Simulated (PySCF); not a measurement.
```xyz
23

C    -1.8290   -0.2355    3.2031
C    -1.0210   -0.9813    2.4690
C    -0.0313   -0.4470    1.4990
Si   -0.6932   -0.5809   -0.2806
N    -1.1021   -2.2225   -0.6061
S    -2.5522    0.5116   -0.4495
N     0.4796    0.0855   -1.3661
Si    1.5811    1.4101   -1.1236
C     2.5938    1.5517   -2.7176
H    -1.7855    0.8417    3.1771
H    -2.5547   -0.6664    3.8716
H    -1.0911   -2.0598    2.5125
H     0.8984   -1.0089    1.5611
H     0.1912    0.5962    1.7173
H    -0.3809   -2.9241   -0.6182
H    -1.8155   -2.4324   -1.2848
H    -2.9362    0.2735    0.7948
H     0.3166   -0.1519   -2.3321
H     2.4293    1.0429    0.0167
H     0.8742    2.6674   -0.8456
H     1.9725    1.8240   -3.5659
H     3.0934    0.6180   -2.9588
H     3.3577    2.3150   -2.6145
```

Geometry: GFN2-xTB.

Computed with PBE0/pcSseg-1, SCF density, gas phase, non-relativistic in PySCF 2.14.0.

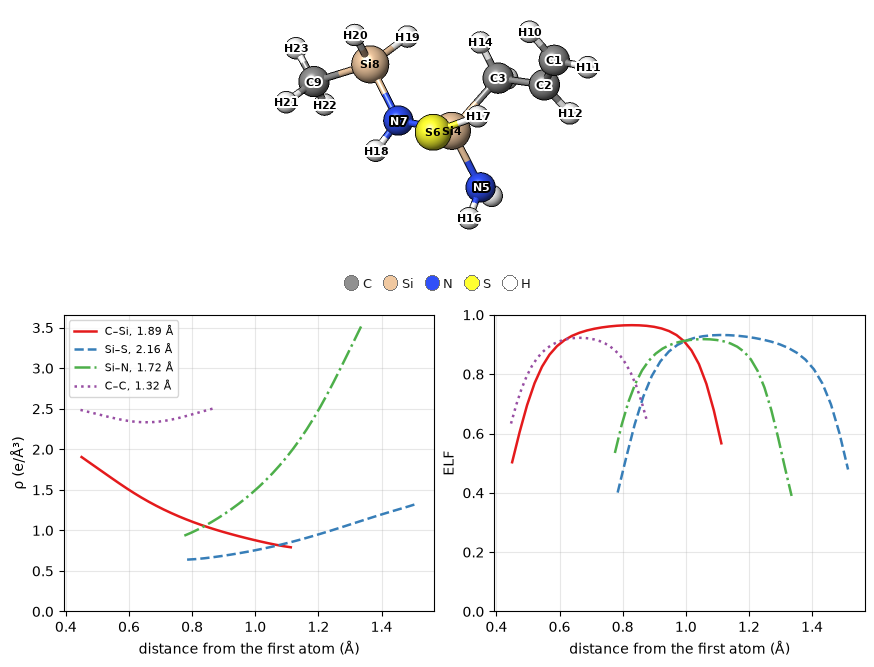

C4H14N2SSi2. Total electron density and ELF along straight lines between neighbouring atoms. The curves leave out the atomic cores. The structure is drawn too.

Question: What can be read from the curves?

Answer: C–Si (1.89 Å): the density is about 0.93 e/Å³ at the midpoint; the ELF peaks at about 0.95 between the atoms (localised, covalent bonding).
Si–S (2.16 Å): the density is about 0.82 e/Å³ at the midpoint; the ELF peaks at about 0.95 between the atoms; localised, covalent bonding.
Si–N (1.72 Å): ρ is about 1.1 e/Å³ halfway; the ELF peaks at about 0.90 between the atoms: a polar covalent bond.
C–C (1.32 Å): ρ at the midpoint is about 2.3 e/Å³; the ELF peaks at about 0.90 between the atoms; a short, multiple covalent bond.

The PBE0/pcSseg-1 NMR shielding run behind this (23 atoms in its input) needed 2.3 min on one thread of Arm Neoverse N1, with a peak memory of 1.1 GiB. The host was shared, so the time is rough.
